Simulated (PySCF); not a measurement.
## Electronic structure of C2H9NO2Si2 in real space

```tsv
atom	x (Å)	y (Å)	z (Å)
C	-1.5817	-1.1453	0.7806
C	-1.6235	0.0408	1.3677
Si	-0.5083	1.5000	0.9408
O	0.6038	1.0933	-0.1550
Si	1.5370	0.2422	-1.1708
N	0.4460	-0.6294	-2.1879
O	2.5158	-0.8088	-0.4224
H	-2.2388	-1.9595	1.0521
H	-0.8808	-1.3483	-0.0142
H	-2.3517	0.1989	2.1556
H	0.2269	1.9388	2.1305
H	-1.2885	2.5807	0.3287
H	2.4683	1.1944	-1.7468
H	-0.3326	-0.1229	-2.5765
H	0.8400	-1.2352	-2.8895
H	2.1602	-1.5307	0.0899
```

Geometry: GFN2-xTB.

The calculation used PySCF 2.14.0, B3LYP/def2-SVPD, SCF density, gas phase.

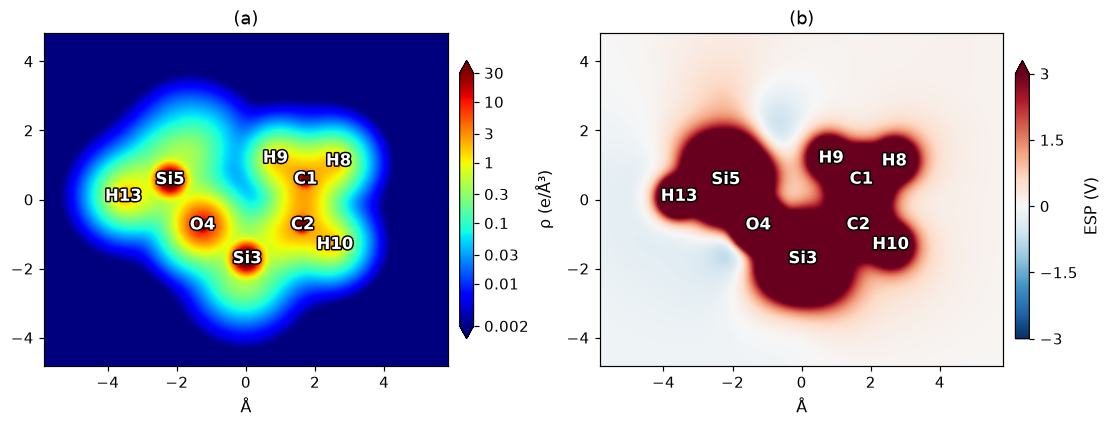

Figure 1. (a) electron density; (b) molecular electrostatic potential on the plane of atoms C2, Si3 and O4.

Interpret the plot.

- The plane passes through C, Si, O and H nuclei.
- C–C (1.32 Å): ρ is about 2.3 e/Å³ halfway.
- Si–O (1.61 Å): the density is about 1.1 e/Å³ at the midpoint.
- C–Si (1.89 Å): ρ at the midpoint is about 0.96 e/Å³.
- C–H (1.08 Å): the density is about 2 e/Å³ at the midpoint.
- In this plane, outside the dense part of the molecule, the potential is most negative (−0.7 V) near O4.

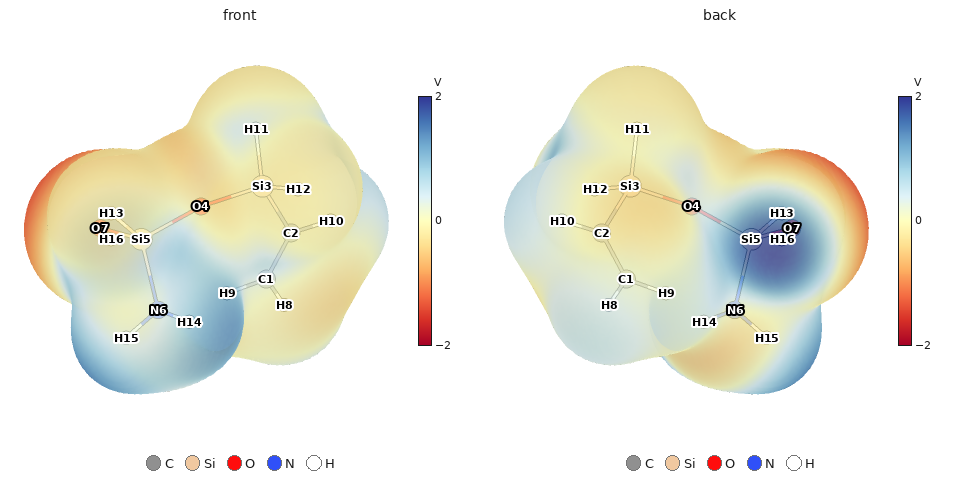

Figure 2. The molecular electrostatic potential painted on the density surface at 0.001 e/bohr³, seen from the front and from behind; the colour scale runs from red (negative) to blue (positive).

Which sites attract a positive test charge, and which a negative one?

A positive charge is drawn to the negative regions and a negative charge to the positive ones. The most negative region (about −1.2 V) lies over O7, the most positive (about +1.8 V) over H16. O7 is a likely acceptor of a hydrogen bond.

Time and hardware: the TDDFT B3LYP/def2-SVPD run behind this (16 atoms in its input) took 55 s of wall time on one thread of Arm Neoverse V2, with a peak memory of 0.96 GiB. The host was shared with other jobs.
